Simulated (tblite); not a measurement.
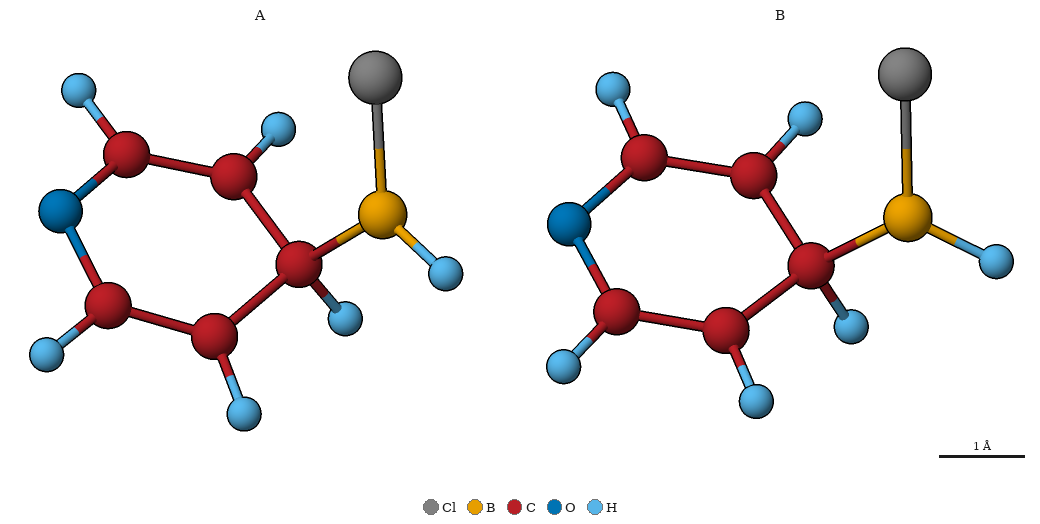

Two geometries of C$_{5}$H$_{6}$BClO, drawn at one scale. One is the start of a relaxation, the other its converged end. The picture is a ball-and-stick view, seen at a tilt.

Level of theory: tblite 0.8.0, GFN2-xTB geometry optimisation, gas phase. 

> Which of the two is the end point?

Structure A is the relaxed one. After 70 geometry steps the energy has fallen by 14.3 kcal/mol. The atom that moves furthest after the best rigid fit is an H atom (0.80 Å). Largest moves by element: H 0.80 Å, O 0.34 Å, Cl 0.27 Å, C 0.17 Å, B 0.07 Å. Some distances before and after: B–Cl 1.833 → 1.687 Å, C–C 1.465 → 1.518 Å, C–H 1.134 → 1.100 Å, C–O 1.389 → 1.363 Å. Bond angles that change, for instance: O–C–H 119.6° → 110.9°, C–C–H 117.1° → 123.5°, C–C–H 117.7° → 124.0°. Cost: 1.4 s on 1 thread of Intel(R) Xeon(R) Processor @ 2.50GHz (shared host).
